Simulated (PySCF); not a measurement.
## Run report: Tl⁻, atomic calculation

- system: Tl⁻, configuration 1s2 2s2 2p6 3s2 3p6 3d10 4s2 4p6 4d10 4f14 5s2 5p6 5d10 6s2 6p2, multiplicity 3.
- method: unrestricted PBE0, aug-cc-pwCVTZ-PP with ECP60, scalar-relativistic core potential (PySCF)

The input:
```python
from pyscf import gto, scf, dft, mp, cc
mol = gto.M(atom="Tl 0 0 0", charge=-1, spin=2, symmetry="D2h",
            basis="aug-cc-pwCVTZ-PP",
            ecp="aug-cc-pwCVTZ-PP")
mf = dft.UKS(mol, xc="PBE0")
mf.irrep_nelec = {'Ag': (4, 4), 'B1g': (1, 1), 'B2g': (1, 1), 'B3g': (1, 1), 'B1u': (2, 1), 'B2u': (2, 1), 'B3u': (1, 1)}
mf.kernel()
```

The script is an equivalent of what the driver set up; the driver started from orbitals of its own, so the log can be shorter than this script's would be, and it computed the properties (radii, ⟨L²⟩, response) afterwards. It held the occupations shell by shell, which the script's counts by irreducible representation don't always enforce.

Hardware: 1 CPU thread, shared host.

Log (extracts):
```
damping factor = 0
level_shift factor = 0
DIIS = <class 'pyscf.scf.diis.CDIIS'>
diis_start_cycle = 1
diis_space = 10
diis_damp = 0
SCF conv_tol = 1e-09
SCF conv_tol_grad = None
number electrons alpha = 12  beta = 10
XC functionals = PBE0
    C. Adamo and V. Barone.,  J. Chem. Phys. 110, 6158 (1999)
    M. Ernzerhof and G. E. Scuseria.,  J. Chem. Phys. 110, 5029 (1999)
cycle= 1 E= -172.514717741548  delta_E= -0.00931  |g|= 0.0165  |ddm|=  0.3
cycle= 2 E= -172.51492663835  delta_E= -0.000209  |g|= 0.00486  |ddm|= 0.0772
cycle= 3 E= -172.514948168771  delta_E= -2.15e-05  |g|= 0.00182  |ddm|= 0.0236
cycle= 4 E= -172.514950761887  delta_E= -2.59e-06  |g|= 0.00155  |ddm|= 0.00883
cycle= 5 E= -172.514951924062  delta_E= -1.16e-06  |g|= 8.49e-05  |ddm|= 0.00425
cycle= 6 E= -172.514951940328  delta_E= -1.63e-08  |g|= 1.41e-05  |ddm|= 0.00122
cycle= 7 E= -172.51495194101  delta_E= -6.82e-10  |g|= 2.91e-06  |ddm|= 0.000304
converged SCF energy = -172.51495194101  <S^2> = 2.0024395  2S+1 = 3.0016259
```

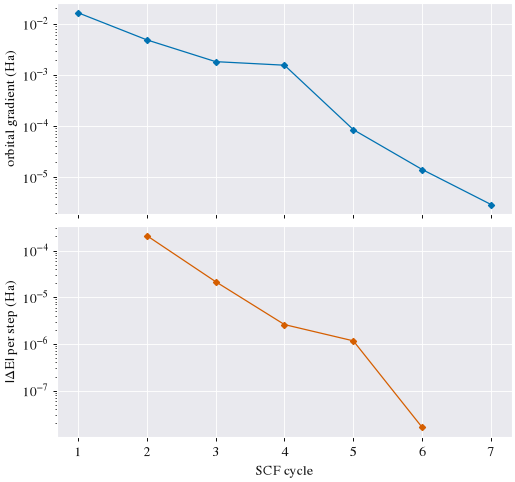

Figure 1. Convergence: orbital gradient and change of the energy from step to step (the smallest changes aren't drawn) against the SCF cycle. The residual falls at every step. It goes from 0.017 to 2.9×10⁻⁶ in 7 steps.

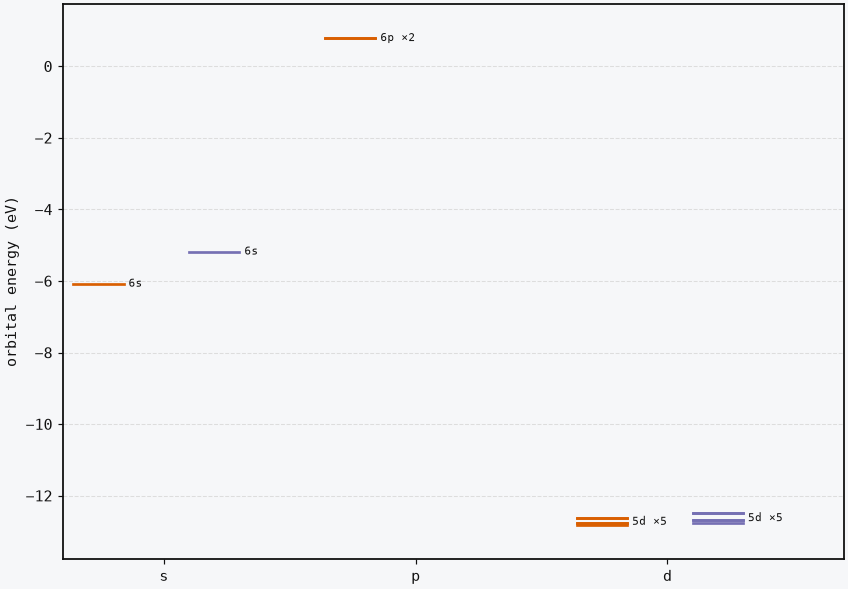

Figure 2. Orbital energies of the mean field, from the top down to −12.8 eV, by angular momentum, α spin at the left of each column and β at the right; ×n counts the orbitals under one label. The highest filled orbital is 6p α at 0.785 eV, the lowest empty one p α at 1.98 eV. A filled level above zero isn't a property of the atom (see the remarks).

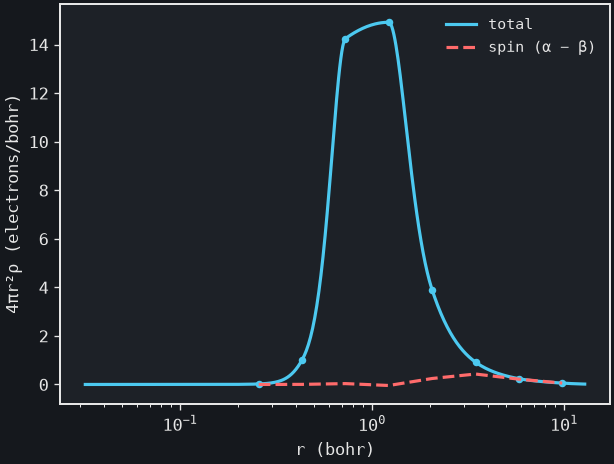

Figure 3. Spherically averaged radial density 4πr²ρ of the mean field (valence electrons alone, under a core potential) and its spin part; markers are the stored points, which are sparse, and the line is a monotone interpolation between them. The largest stored value is 14.9 electrons/bohr at r = 1.2 bohr. Root-mean-square radii of the shells: 5s 0.944, 5p 1.08, 5d 1.52, 6s 2.75, 6p 5.82 bohr. That of 6p is set by the basis, since the level lies above zero.

Summary:

- outcome: converged; a filled orbital lies above zero
- total energy (valence electrons, under a core potential): −172.514952 hartree
- ⟨S²⟩: 2.002
- ⟨L²⟩: 2.01
- SCF iterations: 7
- CPU time: 4.3 s (integrals apart)

Remarks:

The highest filled orbital (6p, 0.785 eV) lies above zero. That is common for anions, where the functional's self-interaction leaves the outer electrons unbound; only the finite basis holds them, so such levels depend on it.
